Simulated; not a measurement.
**Cs2HfO6 (element-swapped structure): how the settings move a single-point run**

How sensitive is a single-point run of Cs2HfO6 (element-swapped structure) to its settings? A reference run comes first, then three runs with altered input.

Computed with an electronic-structure code (reference: DFT r2SCAN, plane waves, PAW, scalar-relativistic, no spin polarisation, unless a step's input says otherwise).

1 further run of the same task is left out (for a known fault of the program).

**1. Starting point**

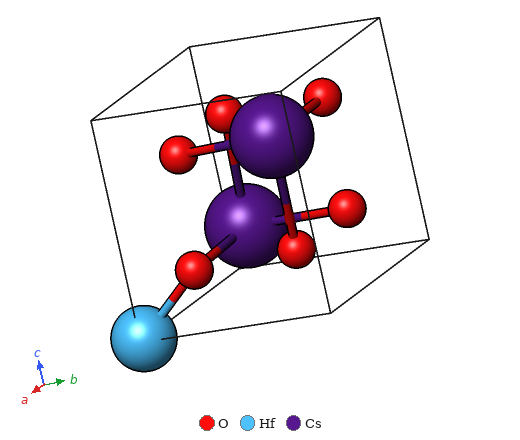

Start, viewed slightly off an axis; oxygen red, hafnium blue, caesium purple.

Structure file:

```cif
data_structure
_symmetry_space_group_name_H-M 'P1'
_symmetry_Int_Tables_number 1
_cell_length_a 6.1595
_cell_length_b 6.1658
_cell_length_c 6.1834
_cell_angle_alpha 89.792
_cell_angle_beta 60.149
_cell_angle_gamma 60.136
_cell_volume 167.06
loop_
_atom_site_label
_atom_site_type_symbol
_atom_site_symmetry_multiplicity
_atom_site_Wyckoff_symbol
_atom_site_fract_x
_atom_site_fract_y
_atom_site_fract_z
_atom_site_occupancy
O1 O 1 a 0.01539 0.76966 0.76042 1
O2 O 1 a 0.97784 0.24901 0.77483 1
O3 O 1 a 0.00312 0.23867 0.24429 1
O4 O 1 a 0.03311 0.73105 0.23497 1
O5 O 1 a 0.49879 0.75151 0.75390 1
O6 O 1 a 0.51648 0.24255 0.24355 1
Hf1 Hf 1 a 0.98963 0.98976 0.00063 1
Cs1 Cs 1 a 0.51505 0.75410 0.23454 1
Cs2 Cs 1 a 0.50086 0.24616 0.75357 1
```

**2. Reference**

File input.yaml:

```yaml
crystal:
  lattice:
    - [0.02879607, 4.3616915, 4.38555684]
    - [4.39653768, 0.0097294, 4.40462351]
    - [4.38014095, 4.36436143, 0.02612614]
  atoms:
    - { symbol: O, position: [0.785052, 0.23034, 0.224185] }
    - { symbol: O, position: [0.226849, 0.750987, 0.247332] }
    - { symbol: O, position: [0.241784, 0.761331, 0.752593] }
    - { symbol: O, position: [0.764161, 0.268952, 0.731914] }
    - { symbol: O, position: [0.250298, 0.248492, 0.747308] }
    - { symbol: O, position: [0.759027, 0.757453, 0.239973] }
    - { symbol: Hf, position: [0.979386, 0.010242, 0.009747] }
    - { symbol: Cs, position: [0.269156, 0.245898, 0.250402] }
    - { symbol: Cs, position: [0.747014, 0.753842, 0.745576] }
kpoints:
  mp_grid: { grid: [4, 4, 4], shift: [0.0, 0.5, 0.5] }
magnetization:
  spin_polarized: false
scf:
  occupations: { method: fermi_dirac }
hamiltonian:
  pseudopotentials: { kind: paw }
  xc: r2scan
basis:
  ecutwfc: 500
output:
  forces: true
  stress: true
  eigenvalues: true
```

On the command line:

```sh
> dft run input.yaml --threads 1 --pin off --max-ram 2560MiB --backend cpu --events-out ev --progress --plain --runs-dir out
```

What it wrote, cut to the lines that bear on the results:

```text
Warning: RAYON_NUM_THREADS=1 ignored (pool sized by the plan → 1); use --threads N
[...]
Pseudopotentials: kind: paw
Pseudopotential: O, paw, valence charge 6, recommended cutoff 500 eV (meta_gga), O.paw
Pseudopotential: Hf, paw, valence charge 26, recommended cutoff 500 eV (meta_gga), Hf.paw
Pseudopotential: Cs, paw, valence charge 9, recommended cutoff 500 eV (meta_gga), Cs.paw
Functional definition: r2SCAN
[...]
Crystal: 9 atoms, lattice volume = 167.059 Å³
Basis set: ecut = 500 eV, 4279 PW (Γ), exchange–correlation on 192×192×192 points (64 copies of the dense FFT grid, shifted against one another)
Bands: 49, of which v1, the nominal top of the filled ones, is band 40 counted from 1 (39 counted from 0)
Symmetry: 1 space group operations
Space group: P1 (ITA 1), of the structure as read, at distance tolerance 5.5e-5 Å
k-points: 32 of 64 (time reversal used)
[...]
SCF iter   1: F=—  HF=-30506.408992 eV  |F-HF|=—  |Δ(HF+E_count)|=         —  Δρ=1.88e-2  dr2=6.79e-1  dr2_τ=1.63e-1  ethr=1.77e-3  ⟨swp⟩=6.2  Hψ=5871  notcnv=0  defer=34
[...]
SCF iter  10: F=-30506.418991 eV  HF=-30506.418991 eV  |F-HF|=2.89e-8  |Δ(HF+E_count)|=   3.30e-8  Δρ=5.79e-6  dr2=3.78e-8  dr2_τ=3.47e-9  ethr=1.25e-10  ⟨swp⟩=11.2  Hψ=7602  notcnv=0
[...]
SCF converged after 10 iterations
Free energy (F): -30506.418991 eV
[...]
E sigma→0 (E₀):  -30506.088929 eV
Entropy (-TS):   -0.660124 eV (-73.347 meV/atom)
Fermi energy:    3.969194 eV
[...]
--- Forces (eV/Å), atoms counted from 1 ---
  atom   1  O      0.58663061    -0.00815249     0.01736287
  atom   2  O     -0.02592386    -1.38604203     0.15979548
  atom   3  O      1.42150633     0.01436482    -0.03242932
  atom   4  O     -0.00142134     1.58280070    -0.21412577
  atom   5  O      0.03738865    -0.01428802    -1.71761663
  atom   6  O     -0.00159274    -0.04359010     1.30417774
  atom   7  Hf    -2.28514977     0.14899532     0.71467253
  atom   8  Cs     0.06695108    -0.40659289    -0.22496678
[...]
--- Stress (GPa, compression-positive) ---
        1.085753      -0.306647      -0.554606
       -0.306646      -3.117953       0.427984
       -0.554607       0.427984      -3.252711
  P = ⅓ Tr σ = -1.7616 GPa (-17.616 kbar)
--- Band table (eV; the first three rows and the last of 32) ---
[...]
```

It took 42 s on 1 thread of an x86-64 CPU, shared host; peak memory 1 GiB.

**3. Variant: mp_grid.grid [5, 5, 5], xc lda, accuracy medium**

input.yaml, as its differences from that of step 2:

```diff
@@ -16,3 +16,3 @@
 kpoints:
-  mp_grid: { grid: [4, 4, 4], shift: [0.0, 0.5, 0.5] }
+  mp_grid: { grid: [5, 5, 5], shift: [0.0, 0.5, 0.5] }
 magnetization:
@@ -23,3 +23,3 @@
   pseudopotentials: { kind: paw }
-  xc: r2scan
+  xc: lda
 basis:
@@ -30 +30,2 @@
   eigenvalues: true
+accuracy: medium
```

On the command line:

```sh
> dft run input.yaml --threads 1 --pin off --max-ram 2560MiB --backend cpu --events-out ev --progress --plain --runs-dir out
```

What it wrote:

```text
Warning: RAYON_NUM_THREADS=1 ignored (pool sized by the plan → 1); use --threads N
Engine: dft, x86_64-unknown-linux-gnu
[... 1 set-up line as earlier in the session ...]
Pseudopotential: O, paw, valence charge 6, recommended cutoff 420 eV (normal), O.paw
Pseudopotential: Hf, paw, valence charge 26, recommended cutoff 420 eV (normal), Hf.paw
Pseudopotential: Cs, paw, valence charge 9, recommended cutoff 420 eV (normal), Cs.paw
Functional definition: SPW92
  exchange = slater_x
  correlation = pw_c
Crystal: 9 atoms, lattice volume = 167.059 Å³
Basis set: ecut = 500 eV, 4279 PW (Γ)
Bands: 49, of which v1, the nominal top of the filled ones, is band 40 counted from 1 (39 counted from 0)
[... 2 set-up lines as earlier in the session ...]
k-points: 63 of 125 (time reversal used)
Non-local potential: O, projectors of the file, l = 0: 2, l = 1: 2, l = 2: 1
Non-local potential: Hf, projectors of the file, l = 0: 3, l = 1: 2, l = 2: 2, l = 3: 3
Non-local potential: Cs, projectors of the file, l = 0: 3, l = 1: 2, l = 2: 2, l = 3: 2
PAW form: soft (Blöchl's): semilocal exchange-correlation on the pseudo side does not see the compensation charge
PAW frozen core: O, regenerated for the run's functional, and the local potential with it (the file was generated under x = pbe(κ = 0.804, μ = 0.2195149727645171), c = pbe(β = 0.06672455060314922))
PAW frozen core: Hf, regenerated for the run's functional, and the local potential with it (the file was generated under x = pbe(κ = 0.804, μ = 0.2195149727645171), c = pbe(β = 0.06672455060314922))
PAW frozen core: Cs, regenerated for the run's functional, and the local potential with it (the file was generated under x = pbe(κ = 0.804, μ = 0.2195149727645171), c = pbe(β = 0.06672455060314922))
PAW one-centre angular grid: O, 110 points (default); XC on 64 Gauss nodes
PAW one-centre angular grid: Hf, 590 points (default); XC on 64 Gauss nodes
PAW one-centre angular grid: Cs, 194 points (default); XC on 64 Gauss nodes
Initial density: superposition of atomic densities (neutral atoms: chi_scale 0, normalization atom), corrected by the library's trained network
Initial wavefunctions: pseudopotential atomic-orbital guess
Functional: x = slater, c = lda
SCF iter   1: F=—  HF=-29808.419337 eV  |F-HF|=—  |Δ(HF+E_count)|=         —  Δρ=2.76e-2  dr2=1.04e0  ethr=1.77e-3  ⟨swp⟩=6.2  Hψ=11557  notcnv=0  defer=47
preconditioner: auto → LDOS  [metal: Δε(μ)=0.002 eV  Ē_g=11.678 eV  σ=0.100 eV  W_gap=0.01  n_scr=50 (ndim 8)  ℏωp=24.4 eV  f_vac=0.042  D(μ)=20.19/eV (n_scr^D=282)  β→1.0]
SCF iter   2: F=—  HF=-29808.358701 eV  |F-HF|=—  |Δ(HF+E_count)|=   6.06e-2  Δρ=2.28e-2  dr2=2.51e-1  ethr=1.29e-3  ⟨swp⟩=2.1  Hψ=4520  notcnv=0  defer=79
SCF iter   3: F=—  HF=-29808.304258 eV  |F-HF|=—  |Δ(HF+E_count)|=   5.44e-2  Δρ=7.62e-3  dr2=1.01e-1  ethr=3.14e-4  ⟨swp⟩=2.6  Hψ=4784  notcnv=0  defer=81
SCF iter   4: F=—  HF=-29808.298119 eV  |F-HF|=—  |Δ(HF+E_count)|=   6.14e-3  Δρ=3.14e-3  dr2=1.60e-2  ethr=1.27e-4  ⟨swp⟩=1.0  Hψ=3006  notcnv=0  defer=81
SCF iter   5: F=—  HF=-29808.296016 eV  |F-HF|=—  |Δ(HF+E_count)|=   2.10e-3  Δρ=1.02e-3  dr2=2.60e-3  ethr=2.01e-5  ⟨swp⟩=2.1  Hψ=4379  notcnv=0  defer=81
SCF iter   6: F=—  HF=-29808.295664 eV  |F-HF|=—  |Δ(HF+E_count)|=   3.52e-4  Δρ=3.71e-4  dr2=4.08e-4  ethr=3.26e-6  ⟨swp⟩=2.2  Hψ=4069  notcnv=0  defer=81
SCF iter   7: F=—  HF=-29808.295606 eV  |F-HF|=—  |Δ(HF+E_count)|=   5.78e-5  Δρ=1.75e-4  dr2=4.55e-5  ethr=5.10e-7  ⟨swp⟩=2.3  Hψ=4596  notcnv=0  defer=81
SCF iter   8: F=—  HF=-29808.295475 eV  |F-HF|=—  |Δ(HF+E_count)|=   1.31e-4  Δρ=5.80e-5  dr2=3.91e-6  ethr=5.68e-8  ⟨swp⟩=2.0  Hψ=3745  notcnv=0  defer=79
SCF iter   9: F=—  HF=-29808.295475 eV  |F-HF|=—  |Δ(HF+E_count)|=   2.38e-7  Δρ=2.47e-5  dr2=1.12e-6  ethr=4.89e-9  ⟨swp⟩=2.3  Hψ=4857  notcnv=0  defer=79
SCF iter  10: F=—  HF=-29808.295475 eV  |F-HF|=—  |Δ(HF+E_count)|=   1.00e-7  Δρ=1.13e-5  dr2=2.75e-7  ethr=1.40e-9  ⟨swp⟩=1.1  Hψ=3048  notcnv=0  defer=79
SCF iter  11: F=-29808.295475 eV  HF=-29808.295475 eV  |F-HF|=5.47e-8  |Δ(HF+E_count)|=   1.77e-8  Δρ=5.81e-6  dr2=6.26e-8  ethr=1.25e-10  ⟨swp⟩=11.8  Hψ=13634  notcnv=0
SCF 1 converged in 11 iterations: F = -29808.295475 eV  dr2 = 6.26e-8
SCF converged after 11 iterations
Free energy (F): -29808.295475 eV
Harris-Foulkes:  -29808.295475 eV  (|F-HF|=5.47e-8)
Internal energy: -29807.639639 eV  (E = F + TS)
E sigma→0 (E₀):  -29807.967557 eV
Entropy (-TS):   -0.655836 eV (-72.871 meV/atom)
Fermi energy:    3.986856 eV
--- Per-component energies (eV) ---
  E_band       = -444.202309
  E_kinetic    = 1717.838343
  E_local      = -11203.568595  (includes V_loc(G=0)·N_el)
  E_nonlocal   = -861.593627
  E_hartree    = 4904.601027
  E_xc         = -1064.999157
  E_vxc        = -1061.792093  (∫ρ·V_xc dr)
  E_paw        = -17367.133892  (= ΣΔE_a)
  E_vpaw       = 1155.701475  (= ΣTr[D̂ρ^β])
  E_aug_tail   = 0.005717  (compensation charges beyond the density's cutoff)
  E_ewald      = -5936.369338
  E_core_change = 3.579884  (= ΣΔE_core)
  E_smearing   = -0.655836  (= −TS)
  E_closure    = 0.000000  (closes the sum)
  Σ components = -29808.295475   (vs F -29808.295475, Δ=0.00e0)
--- Forces (eV/Å), atoms counted from 1 ---
  atom   1  O      0.24825691    -0.02711475    -0.01570418
  atom   2  O     -0.02255733    -1.58546274     0.11083877
  atom   3  O      1.58227730     0.01197164    -0.01097118
  atom   4  O      0.02988631     1.75351934    -0.17973880
  atom   5  O      0.01781809    -0.02731846    -1.85929630
  atom   6  O      0.04675461    -0.04769425     1.52225298
  atom   7  Hf    -2.14392248     0.17211757     0.64448558
  atom   8  Cs     0.10813021    -0.33782924    -0.19988576
  atom   9  Cs     0.13358171     0.08779287    -0.01189683
  max |Σ_I F_I| component: 2.25e-4 eV/Å
--- Stress (GPa, compression-positive) ---
       -3.511561      -0.299354      -0.529186
       -0.299354      -7.533192       0.559305
       -0.529186       0.559305      -7.644900
  P = ⅓ Tr σ = -6.2299 GPa (-62.299 kbar)
--- Band table (eV; the first three rows and the last of 63) ---
  k-point 0: bands = ["-55.4963", "-24.4910", "-24.3224", "-24.3053", "-14.1201", "-13.8299", "-11.4765", "-11.2347", "-11.1342", "-10.9129", "-10.9064", "-10.8374", "-5.4775", "-5.4725", "-5.4703", "-5.4587", "-5.4532", "-5.4500", "-5.4335", "-1.6151", "-1.6018", "-1.5391", "-0.9337", "-0.8830", "-0.8740", "1.4592", "2.2302", "2.5324", "2.9077", "2.9748", "3.1052", "3.2082", "3.2333", "3.3763", "3.5015", "3.5598", "3.5901", "4.0878", "4.1020", "4.1725", "4.1876", "4.2569", "4.2610", "9.9092", "10.3079", "10.4335", "11.4260", "11.5330", "11.6404"]
  k-point 1: bands = ["-55.4963", "-24.4912", "-24.3224", "-24.3055", "-14.0516", "-13.8543", "-11.5269", "-11.2736", "-11.1703", "-10.9497", "-10.8796", "-10.8148", "-5.4775", "-5.4730", "-5.4704", "-5.4589", "-5.4542", "-5.4505", "-5.4344", "-1.4422", "-1.4011", "-1.1669", "-0.9402", "-0.8862", "-0.7065", "1.6681", "2.0752", "2.3727", "2.5305", "2.7259", "2.8339", "2.9420", "3.2556", "3.4315", "3.4780", "3.5621", "3.6387", "3.7954", "3.9543", "3.9798", "4.1069", "4.2075", "4.2303", "10.0316", "10.4078", "10.5447", "12.0706", "12.0795", "12.3104"]
  k-point 2: bands = ["-55.4963", "-24.4913", "-24.3224", "-24.3058", "-13.9545", "-13.9123", "-11.5753", "-11.2825", "-11.2149", "-10.9952", "-10.8345", "-10.8090", "-5.4776", "-5.4735", "-5.4707", "-5.4593", "-5.4550", "-5.4502", "-5.4356", "-1.1908", "-1.1522", "-1.0541", "-0.9936", "-0.6683", "-0.5796", "1.7236", "1.9830", "2.1803", "2.2252", "2.5435", "2.5999", "2.7380", "3.2684", "3.3151", "3.3960", "3.5247", "3.6190", "3.7356", "3.9216", "3.9707", "4.0100", "4.1254", "4.1774", "10.1554", "10.4771", "10.6223", "12.8181", "12.9852", "13.1830"]
  k-point 62: bands = ["-55.4963", "-24.4913", "-24.3228", "-24.3054", "-13.9539", "-13.9130", "-11.5860", "-11.2980", "-11.1845", "-10.9834", "-10.8600", "-10.8005", "-5.4780", "-5.4737", "-5.4705", "-5.4588", "-5.4541", "-5.4512", "-5.4359", "-1.1596", "-1.1107", "-1.0502", "-1.0125", "-0.7043", "-0.5736", "1.7386", "1.9862", "2.2043", "2.3045", "2.4808", "2.5982", "2.6547", "3.2092", "3.3551", "3.4021", "3.5714", "3.5912", "3.6685", "3.9273", "3.9474", "4.0138", "4.1589", "4.1753", "10.1128", "10.5278", "10.5678", "12.8934", "13.0057", "13.0626"]
```

Run time: 46 s. Hardware: 1 thread of an x86-64 CPU, shared host; peak memory 0.77 GiB.

A change of functional puts the total energy on another scale; the pressure goes from -1.8 to -6.2 GPa and the largest force goes from 2.40 to 2.25 eV/Å. The k-point mesh and accuracy level changed too.

**4. Changed: ecutwfc 450 eV**

input.yaml, as its differences from that of step 2:

```diff
@@ -25,3 +25,3 @@
 basis:
-  ecutwfc: 500
+  ecutwfc: "450 eV"
 output:
@@ -30 +30,5 @@
   eigenvalues: true
+  write_density: true
+  write_potential: true
+  elf: true
+  volumetric_format: npy
```

On the command line:

```sh
> dft run input.yaml --threads 1 --pin off --max-ram 2560MiB --backend cpu --events-out ev --progress --plain --runs-dir out
```

What it wrote, cut to the lines that bear on the results:

```text
Warning: basis.ecutwfc = 450 eV is below the records' recommended 500 eV, and the density's cutoff is lower with it unless basis.ecutrho_ratio is high enough to keep the records' density cutoff: compare with a run at a higher cutoff
Warning: RAYON_NUM_THREADS=1 ignored (pool sized by the plan → 1); use --threads N
[...]
[... 5 set-up lines as earlier in the session ...]
[...]
Crystal: 9 atoms, lattice volume = 167.059 Å³
Basis set: ecut = 450 eV, 3665 PW (Γ), exchange–correlation on 180×180×180 points (64 copies of the dense FFT grid, shifted against one another)
Bands: 49, of which v1, the nominal top of the filled ones, is band 40 counted from 1 (39 counted from 0)
[... 1 set-up line as earlier in the session ...]
[...]
SCF iter  10: F=-30506.411991 eV  HF=-30506.411991 eV  |F-HF|=2.49e-8  |Δ(HF+E_count)|=   1.86e-8  Δρ=5.36e-6  dr2=3.07e-8  dr2_τ=3.09e-9  ethr=1.25e-10  ⟨swp⟩=16.1  Hψ=11991  notcnv=0
[...]
SCF converged after 10 iterations
Free energy (F): -30506.411991 eV
[...]
E sigma→0 (E₀):  -30506.081931 eV
Entropy (-TS):   -0.660120 eV (-73.347 meV/atom)
Fermi energy:    3.969064 eV
[...]
--- Forces (eV/Å), atoms counted from 1 ---
  atom   1  O      0.59039904    -0.00806218     0.01754012
  atom   2  O     -0.02598629    -1.38550719     0.15977515
  atom   3  O      1.42125314     0.01432185    -0.03237671
  atom   4  O     -0.00140100     1.58250712    -0.21408548
  atom   5  O      0.03730308    -0.01427386    -1.71741143
  atom   6  O     -0.00157602    -0.04370551     1.30361870
  atom   7  Hf    -2.28859848     0.14876726     0.71483959
  atom   8  Cs     0.06706577    -0.40652822    -0.22498857
[...]
--- Stress (GPa, compression-positive) ---
        1.094640      -0.306396      -0.554144
       -0.306395      -3.114286       0.427790
       -0.554146       0.427790      -3.249115
  P = ⅓ Tr σ = -1.7563 GPa (-17.563 kbar)
--- Band table (eV; the first three rows and the last of 32) ---
[...]
```

Run time: 44 s. Hardware: 1 thread of an x86-64 CPU, shared host; peak memory 0.89 GiB.

Changing the cutoff moves the energy by +0.8 meV/atom. The lower cutoff gives the higher energy: the smaller basis describes the state less well. The log warns that the cutoff is under what these potentials recommend, so the shift is basis error.

**5. Variant: occupations.method cold, occupations.width 0.1, hubbard.sites [{species: Hf, l: d, u_eff: 8.0}], hubbard.double_counting amf**

input.yaml, as its differences from that of step 2:

```diff
@@ -20,3 +20,3 @@
 scf:
-  occupations: { method: fermi_dirac }
+  occupations: { method: cold, width: 0.1 }
 hamiltonian:
@@ -24,2 +24,3 @@
   xc: r2scan
+  hubbard: { sites: [{ species: Hf, l: d, u_eff: 8.0 }], double_counting: amf }
 basis:
@@ -30 +31,5 @@
   eigenvalues: true
+  write_density: true
+  write_potential: true
+  elf: true
+  volumetric_format: npy
```

On the command line:

```sh
> dft run input.yaml --threads 1 --pin off --max-ram 2560MiB --backend cpu --events-out ev --progress --plain --runs-dir out
```

What it wrote, cut to the lines that bear on the results:

```text
Warning: RAYON_NUM_THREADS=1 ignored (pool sized by the plan → 1); use --threads N
O: projections on atomic orbitals take those of the free atom [He] 2s2 2p4, of charge +0.00 (hamiltonian.pseudopotentials.projection_atoms); the dataset's partial waves leave at most 1.9e-8 of an orbital's norm unspanned inside its sphere
Hf: projections on atomic orbitals take those of the free atom [Kr 4d10] 4f14 5s2 5p6 5d2 6s2, of charge +0.00 (hamiltonian.pseudopotentials.projection_atoms); the dataset's partial waves leave at most 4.9e-5 of an orbital's norm unspanned inside its sphere
Cs: projections on atomic orbitals take those of the free atom [Kr 4d10] 5s2 5p6 6s1, of charge +0.00 (hamiltonian.pseudopotentials.projection_atoms); the dataset's partial waves leave at most 8.5e-6 of an orbital's norm unspanned inside its sphere
[...]
[... 1 set-up line as earlier in the session ...]
[...]
DFT+U double counting: amf (around mean field; hamiltonian.hubbard.double_counting)
--- Forces (eV/Å), atoms counted from 1 ---
  atom   1  O      0.59923740    -0.00943039     0.00555710
  atom   2  O     -0.03125219    -1.32684385     0.15312322
  atom   3  O      1.42094143     0.01886332    -0.03025198
  atom   4  O      0.00184824     1.52645077    -0.21528047
  atom   5  O      0.02621777    -0.00816999    -1.69155541
  atom   6  O     -0.00083692    -0.04864982     1.22682519
  atom   7  Hf    -2.27407268     0.14737366     0.78101424
  atom   8  Cs     0.06978177    -0.41721093    -0.22596234
[...]
--- Stress (GPa, compression-positive) ---
        0.593860      -0.309251      -0.474051
       -0.309249      -3.360711       0.404624
       -0.474052       0.404624      -3.515874
  P = ⅓ Tr σ = -2.0942 GPa (-20.942 kbar)
--- Band table (eV; the first three rows and the last of 32) ---
[...]
Occupation matrices written to <dir>
```

Run time: 1.9 min. Hardware: 1 thread of an x86-64 CPU, shared host; peak memory 1.2 GiB.

Changing the smearing and Hubbard U moves the energy by -1.8 meV/atom (σ→0 values), and the pressure goes from -1.8 to -2.1 GPa. The U term adds an energy of its own, so the shift says nothing about which run is better.

**6. All runs together**

| run | ending | energy change | pressure (GPa) | gap (eV) | force (eV/Å) | cycles | time |
| --- | --- | --- | --- | --- | --- | --- | --- |
| reference | converged | 0 | -1.8 | 0.00 | 2.40 | 10 | 42 s |
| 1: mp_grid.grid [5, 5, 5], xc lda, accuracy medium | converged | not comparable | -6.2 | 0.00 | 2.25 | 11 | 46 s |
| 2: ecutwfc 450 eV | converged | +0.8 meV/atom | -1.8 | 0.00 | 2.40 | 10 | 44 s |
| 3: occupations.method cold, occupations.width 0.1, hubbard.sites [{species: Hf, l: d, u_eff: 8.0}], hubbard.double_counting amf | converged | -1.8 meV/atom (σ→0) (U changed: no physical gain or loss) | -2.1 | 0.00 | 2.41 | 37 | 1.9 min |

Times don't compare one to one where runs were asked for different outputs or read a saved state (see the inputs); cycles may leave out searches for a lower state.

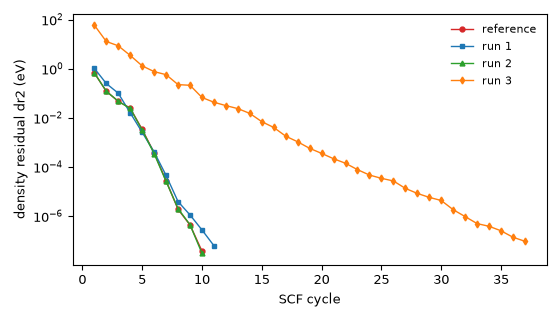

Residual by cycle in the longest SCF loop of each run; runs are numbered as in the table.

What this shows: «ecutwfc 450 eV» moves the energy by +0.8 meV/atom. Run 2 ran under the cutoff that the potentials recommend, as the log warns, so basis error is mixed into its values. A changed U is a change of model: its shifts are not errors of convergence.

The reference has limits of its own: its mesh is coarse for a cell with so small a gap or none; the cell is far from equilibrium (forces up to 2.4 eV/Å), so its values aren't those of the relaxed material; the structure is made up and not relaxed.
